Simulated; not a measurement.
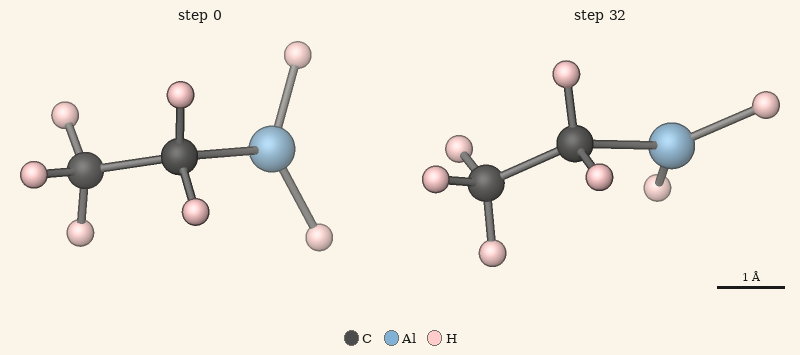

The structure of C$_{2}$H$_{7}$Al before (left) and after (right) a relaxation, at one scale.

Style: ball-and-stick. Shown at a tilt.

The start comes from PBE-D4/def2-SVP.

Theory: RKS PBE0-D4/def2-TZVP. Settings: force threshold 0.005 eV/Å; at most 150 steps.

**Summarise the run.**

The energy falls by 6.03 kJ/mol in 30 accepted moves (32 points after the start). Largest force component: 0.41 eV/Å at the start, 0.0037 eV/Å at the end. The line search rejected the trial steps at points 6, 9 of the run, counted from 0. The forces were under the threshold at step 4 (counted from 0), but the run went on from there. An H atom moves most after the best rigid fit: 1.63 Å. Largest moves by element: H 1.63 Å, C 0.23 Å, Al 0.05 Å. Among the contacts that change: Al–C 1.979 → 1.958 Å, C–C 1.545 → 1.528 Å, C–H 1.111 → 1.094 Å, Al–H 1.607 → 1.592 Å. Among the angles between lasting bonds that change: C–C–Al 112.6° → 116.9°, Al–C–H 109.5° → 107.2°, Al–C–H 109.5° → 107.3°. Among other motions, groups turn about Al–C by about 90°. The run took of the order of 80 core-seconds on a shared host.
